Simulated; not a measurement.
# Electron bands of 1T-SnS₂ 4 layers

1T-SnS₂ 4 layers; a = 3.624 Å in the plane. These bands were computed with PBE and spin–orbit coupling (a plane-wave cutoff of 420 eV and 12 × 12 × 1 k-points). Zero is the top of the valence band.

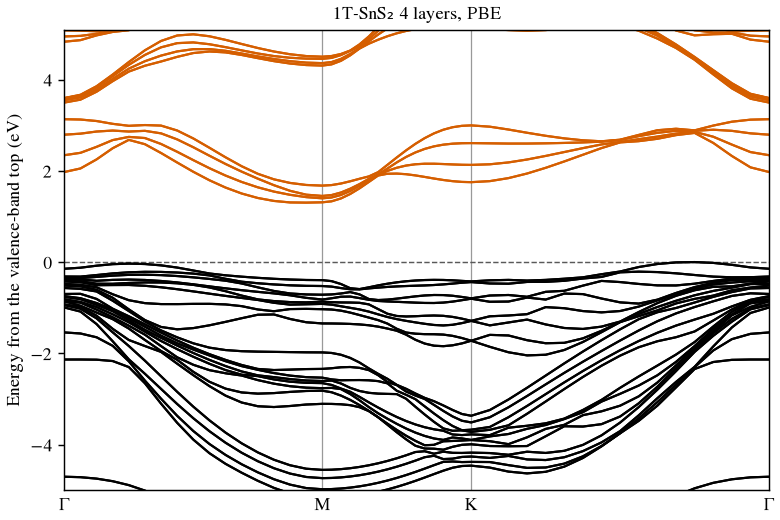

**Where on the path does the valence band peak?** Between Γ and K (about 25 % of the way from Γ).

**Where is the bottom of the conduction band?** Between M and Γ (about 6 % of the way from M).

**Is the gap on this path direct, and how large is it?** Indirect, 1.30 eV; the smallest vertical gap is 1.69 eV.

Gaps from PBE tend to fall short of measured ones, often by a third or more.

Cost of the run (SCF and bands, PBE, spin-orbit, SnS2, 12 atoms, k-mesh 12×12×1, cutoff 420 eV): 7.5 min of wall time on 4 threads of Arm Neoverse V1, shared host.
